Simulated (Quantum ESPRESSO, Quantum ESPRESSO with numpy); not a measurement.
# Al7GaN8 (alloy, x = 0.125, one random ordering in a cell of 16 atoms, cell built by hand): Seebeck coefficient, 300 K against p-type doping, fitted and tested on a withheld row

The structure was built from a prototype and need not be the compound's stable phase.

System: Al7GaN8 (alloy, x = 0.125, one random ordering in a cell of 16 atoms, cell built by hand), 7 Al, 1 Ga and 8 N in the cell, space group F-43m. Cell as run: a = 6.215, b = 6.215, c = 6.215 Å, angles 60.0, 60.0, 60.0°, 16 atoms.

Method: DFT PBEsol, scalar-relativistic, plane waves, GBRV ultrasoft pseudopotentials (Quantum ESPRESSO 7.5). Settings shared by all rows: cutoff 45 Ry. The valence top is 3-fold degenerate, so holes have several branches whose masses depend on direction. Spin–orbit coupling, left out here, would split a branch off, which lowers the hole density of states and the p-type Seebeck coefficient. Semilocal functionals usually give gaps that are too small, and light masses that are too light along with them. Spin–orbit coupling is left out, which can shift and split bands of the heavier elements.

Mean of the diagonal.

The table, with one value held back:

| p-type doping (cm⁻³) | Seebeck coefficient, 300 K (μV/K) |
| --- | --- |
| 1.000e17 | 916.0 |
| 1.000e18 | 717.6 |
| 3.000e18 | ? |
| 1.000e19 | 519.2 |
| 3.000e19 | 424.8 |
| 1.000e20 | 321.7 |
| 3.000e20 | 229.0 |
| 1.000e21 | 133.0 |

Q: What Seebeck coefficient, 300 K should the row at p-type doping = 3.000e18 cm⁻³ hold? Fit a suitable law to the other rows.

**Law.** For a non-degenerate semiconductor the Seebeck coefficient moves by (k/e) ln 10 = 198 μV/K for each decade of carriers, a straight line in log10 n. Only rows with |S| over 200 μV/K (a picked bound, near the onset of degeneracy) and past any maximum of |S| are used. In symbols, S = c0 + c1 log10 n, with Seebeck coefficient, 300 K in μV/K.

**Fit.** Least squares on 6 rows: the means are 18.9923 for log10 n and 521.383 for the value; the sums about the means are Sxx = 8.40871 and Sxy = -1663.05. So c1 = Sxy/Sxx = -197.778 and c0 = 521.383 − c1 × 18.9923 = 4277.64.

```
p-type doping (cm⁻³)  log10 n  computed     fit  computed − fit
            1.000e17       17     916.0  915.41            0.59
            1.000e18       18     717.6  717.64           -0.04
            1.000e19       19     519.2  519.86           -0.66
            3.000e19   19.477     424.8  425.52           -0.72
            1.000e20       20     321.7  322.08           -0.38
            3.000e20   20.477     229.0  227.74            1.26
```

The slope is -198 μV/K a decade, 100 % of the non-degenerate 198.

**Prediction.** At p-type doping = 3.000e18 cm⁻³, log10 n = 18.477, so the law predicts 623.30 μV/K. The computed value is 622.9 μV/K, 0.40 below the prediction (0.1 % of it). The row lies between fitted rows, so this is an interpolation. The miss is smaller than the rms residual of the fit, 0.71.

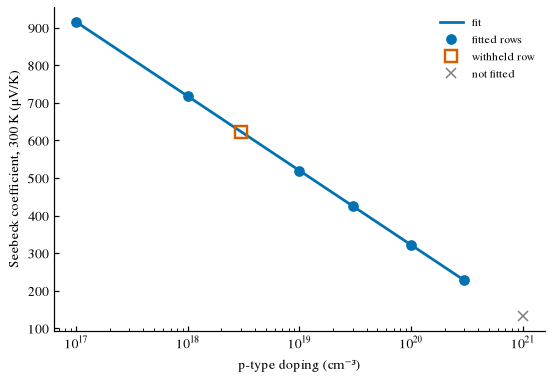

The rows, the fitted law and the withheld row.

Wall times in the study that this comes from, which may hold more runs than are used here (Quantum ESPRESSO's pw.x, PBEsol, Al7GaN8, 16 atoms, cutoff 45 Ry), all on 4 MPI ranks of Arm Neoverse V1, shared host:

| run | k-mesh | dense mesh | runs | wall time |
| --- | --- | --- | --- | --- |
| SCF | 4×4×4 | – | 2 | 27 to 32 s each |
| cell relaxation | 4×4×4 | – | 1 | 2.6 min |
| states at fixed density | 8×8×8 | 8×8×8 | 1 | 97 s |
| bands at fixed density | – | – | 2 | 2.5 to 3.9 min each |

Each time is that of one step. Some steps read the files of earlier runs, which need not all be listed here.

[Launcher and loader lines and one remark on files are left out of these logs.]

[Logs are printed without paths, hosts, clocks, repeated set-up lines and the standing remarks that a program may print on its own settings, such as how far it seeks lower states.]

[Hosts, paths, dates, database ids (printed as entryN), source tags and the programs' standing remarks are cut or masked in the printed files.]
